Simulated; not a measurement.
**CH3F3O2W (SMILES C[O][W](=[O])([F])([F])[F]): density, localisation and related maps**

```tsv
atom	x (Å)	y (Å)	z (Å)
C	-0.3600	-1.0687	-0.6918
F	2.4862	1.2336	0.1595
F	1.0236	2.9998	1.2091
F	-1.0345	1.8941	0.3801
O	0.3195	0.1388	-0.8508
O	0.8451	2.7587	-1.5791
W	0.7475	1.8082	-0.1991
H	0.2426	-1.7705	-0.0934
H	-1.3212	-0.8878	-0.1818
H	-0.5510	-1.5090	-1.6816
```

Geometry: PBE0-D4/def2-SVP; core potentials replace the inner electrons of W.

Theory: isolated molecule in a Gaussian basis; Kohn-Sham density functional theory, functional PBE0.

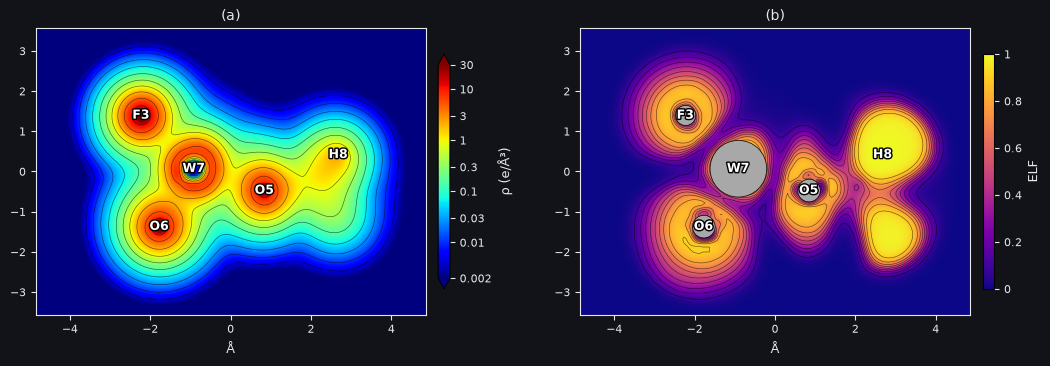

Figure 1. (a) electron density; (b) electron localisation function on the plane of atoms F3, W7 and O6. Grey discs cover the atomic cores in the ELF map.

**What does the map show?**

Atoms in the plane: F, O, W and H. W–O (1.68 Å): the density is about 2 e/Å³ at the midpoint; the ELF peaks at about 0.75 in the valence shell of O, 0.5 Å from its nucleus, and drops to about 0.40 between the two atoms. W–F (1.87 Å): ρ at the midpoint is about 1.1 e/Å³; the ELF peaks at about 0.85 in the valence shell of F, 0.5 Å from its nucleus, and drops to about 0.20 between the two atoms. W–O (1.84 Å): the density is about 1.2 e/Å³ at the midpoint; the ELF peaks at about 0.80 in the valence shell of O, 0.6 Å from its nucleus, and drops to about 0.25 between the two atoms.

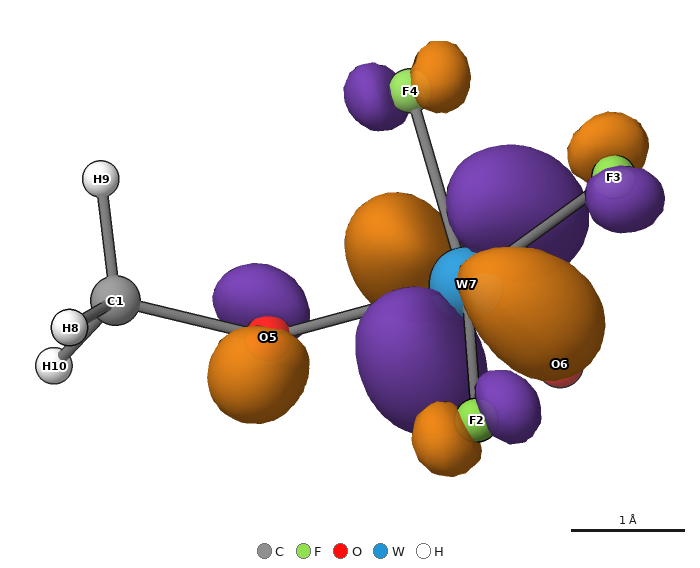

Figure 2. One frontier orbital at ±0.2 Å⁻³ᐟ² (orange and purple are the two phases), seen at a tilt.

**Which orbital is it: HOMO or LUMO?**

The LUMO, at −3.38 eV. It lies mainly on W7 (about 65 %), O5 (about 10 %), F3 (about 5 %) and F2 (about 5 %).

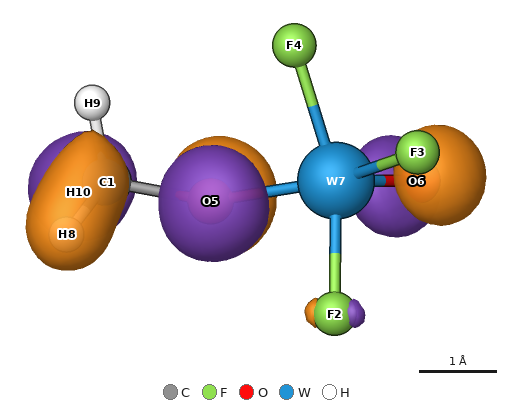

Figure 3. One frontier orbital at ±0.15 Å⁻³ᐟ² (orange and purple are the two phases), seen at a tilt.

**Which orbital is it: HOMO or LUMO?**

The HOMO, at −9.78 eV. It lies mainly on O5 (about 45 %), O6 (about 20 %), C1 (about 15 %) and H10 (about 10 %).

Time and hardware: the run behind this (10 atoms in its input) took 14 s (wall time) on 2 threads of Arm Neoverse V1. Launch command: `dft run input.yaml --threads 2 --pin off --max-ram 6090MiB --events-out events.jsonl --progress --plain --runs-dir runs`. The host was shared, and the program was a development build.
